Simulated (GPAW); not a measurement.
# Polarising 1T-HfTe2 monolayer with a field along the normal

The dipole of the cell at several fields, atoms fixed. What does the strongest field give, and what length does the slope stand for?

How it was computed: GPAW 26.7.0, plane waves (400 eV), PAW setups, PBE, 9×9 mesh, a dipole layer in the vacuum; geometry relaxed without an applied field with GPAW. The cell's area is 13.69 Å², and e/ε0 = 180.95 V Å.

Results, with one row withheld:

| field (V/Å) | dipole (e Å) |
| --- | --- |
| −0.2 | −0.0915 |
| −0.1 | −0.0457 |
| −0.05 | −0.0229 |
| 0.05 | 0.0229 |
| 0.1 | 0.0457 |
| 0.2 | 0.0915 |
| 0.3 | ? |

Q: What is the dipole at 0.3 V/Å?

A: A line through the 6 points has the slope α = 0.457 e Å per V/Å and the intercept p₀ = 0.0000 e Å (r.m.s. residual 3.1e−05). At 0.3 V/Å it gives p = 0.0000 + 0.457 × 0.3 = 0.1372 e Å; the run gives 0.1372 e Å, so the response stays linear to 0.0 % of the induced part. Dividing by ε0 and the area: α/(ε0 A) = 0.457 × 180.95 / 13.69 = 6.04 Å, against 3.54 Å between the outer nuclei.

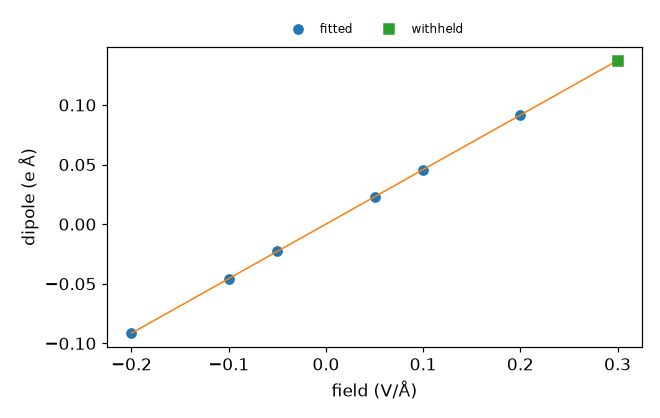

The line and the withheld run.

Caveats: This is the electronic response alone; ions that move would add to it in polar layers. No run was spin-polarised, so magnetic states weren't tested. Spin-orbit coupling is left out, which matters for the heavier atoms here.

Measured cost of this study's runs, whether or not they are used above (GPAW, PBE, HfTe2, 3 atoms, k-mesh 9×9), all on 1 thread of Arm Neoverse V2, shared host:

| run | cutoff | runs | wall time |
| --- | --- | --- | --- |
| relaxation | 600 eV | 1 | 5.7 min |
| whole script | 400 eV | 8 | 23 to 83 s each |
